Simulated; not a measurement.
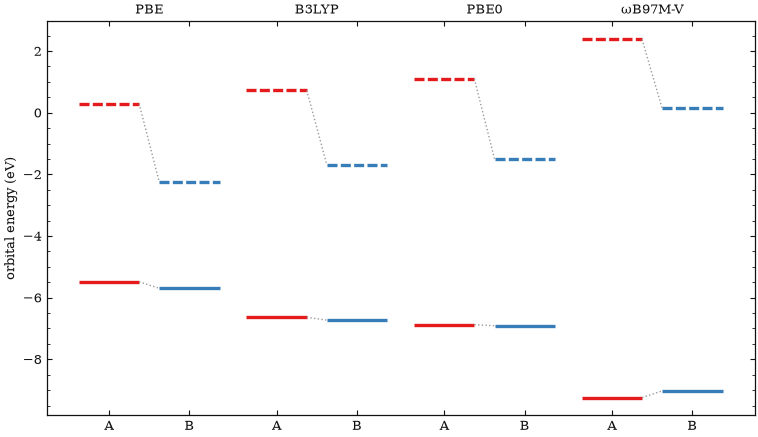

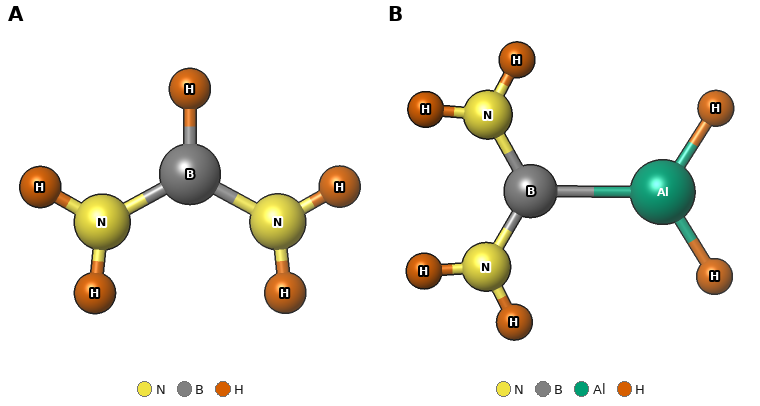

One change: A, BN₂H₅ (SMILES NBN), becomes B, AlBN₂H₆ (SMILES N[B](N)[AlH2]). H on B is replaced by AlH₂. HOMO (solid) and LUMO (dashed) computed in def2-TZVPP at PBE0-D4/def2-TZVP geometries, both minima by their frequencies, gas phase. Empty levels above zero depend strongly on the basis.

**What does the change do to HOMO and LUMO?**

PBE: the HOMO falls by 0.21 eV, the LUMO falls by 2.54 eV, and the separation goes from 5.78 to 3.45 eV. B3LYP: the HOMO falls by 0.09 eV, the LUMO falls by 2.42 eV, and the separation goes from 7.36 to 5.03 eV. PBE0: the HOMO falls by 0.04 eV, the LUMO falls by 2.60 eV, and the separation goes from 7.97 to 5.41 eV. ωB97M-V: the HOMO rises by 0.22 eV, the LUMO falls by 2.24 eV, and the separation goes from 11.62 to 9.17 eV.

**Do the functionals agree on the effect?**

Not on every direction; the HOMO shift lies between −0.21 and 0.22 eV and the LUMO shift between −2.60 and −2.24 eV, while the separations themselves differ by up to 5.8 eV between functionals.
